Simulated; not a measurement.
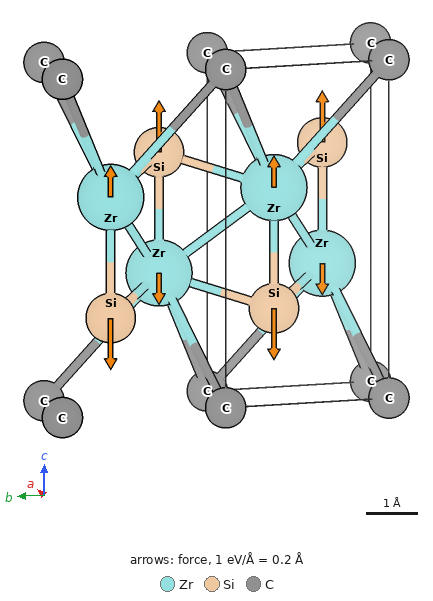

Starting geometry of solid Zr₂Si₂C (a generated structure, set up in P-3m1) (coarse preliminary run) with the computed forces as orange arrows. The picture is a ball-and-stick view of the cell of the calculation, repeated 1 × 2 × 1 with one cell outlined, seen from a free direction.

All numbers below come from DFT PBE, scalar-relativistic, plane waves, PAW.

The input:
```yaml
crystal:
  lattice:
    - [3.99398791, 0.0, 0.0]
    - [-1.99699395, 3.45889499, 0.0]
    - [0.0, 0.0, 6.78224382]
  atoms:
    - { symbol: Zr, position: [0.33333333, 0.66666667, 0.62470001] }
    - { symbol: Zr, position: [0.66666667, 0.33333333, 0.37529999] }
    - { symbol: Si, position: [0.33333333, 0.66666667, 0.26800001] }
    - { symbol: Si, position: [0.66666667, 0.33333333, 0.73199999] }
    - { symbol: C, position: [0.0, 0.0, 0.0] }
basis:
  ecutwfc: 420
kpoints:
  mp_grid: { grid: [6, 6, 4] }
hamiltonian:
  xc: pbe
scf:
  occupations: { method: gaussian, width: 0.1 }
  lower_state_search: "off"
output:
  forces: true
  stress: true
  eigenvalues: true
relax:
  adjacent_minimum: "off"
  f_tol: 0.04
  max_steps: 70
  cell: { stress_tol: 0.4 }
```

Run as
```bash
dft run input.yaml --threads 1 --pin off --max-ram 2560MiB --backend cpu --events-out ev --progress --plain --runs-dir out
```

Q: What follows when this structure is relaxed?

A: It isn't relaxed: the largest force vector, on Si atoms, is 5.28 eV/Å. The final displacements have little in common with the starting forces (cosine between the two patterns −0.09). The largest moves relative to the cell, 1.53 Å, are those of Zr1 and Zr2. Zr2 goes along −c. By element the largest moves are Zr 1.53 Å, Si 1.16 Å. C stays in place. Cell: a = b 3.994 → 3.524 Å (−11.8 %), c 6.782 → 7.387 Å (+8.9 %). Volume −15.2 %. Some distances before and after: Zr1–Zr2 2.860 → 5.316 Å, Zr1–Zr2 (another image) 5.589 → 3.205 Å, Si3–Si4 3.901 → 2.316 Å, Zr1–C5 3.435 → 2.381 Å. New near contacts form: Zr1–Zr2 (another periodic image) (5.59 → 3.20 Å). Near contacts open: Zr1–Zr2 (2.86 → 5.32 Å). Bond angles that change, for instance: Zr1–Si3–Zr2 72.5° → 133.1°, Si4–Zr1–Si4 111.4° → 78.5°, Zr2–Si3–Zr2 111.4° → 78.5°. The space group stays P-3m1 (No. 164). The energy falls by 2525 meV per atom in 20 accepted moves (21 points after the start). Largest force component: 5.3 eV/Å at the start, 0.03 eV/Å at the end. Pressure: 23.04 GPa at the start and 0.10 GPa at the end. At 1 point the geometry stayed and the basis and grid were re-selected for the new cell (energy shift of 0.2 meV per atom at most each time). The run took 35 s on 1 thread of AMD EPYC 9R45 96-Core Processor (Zen 5), on a shared host, peak memory 0.42 GiB.
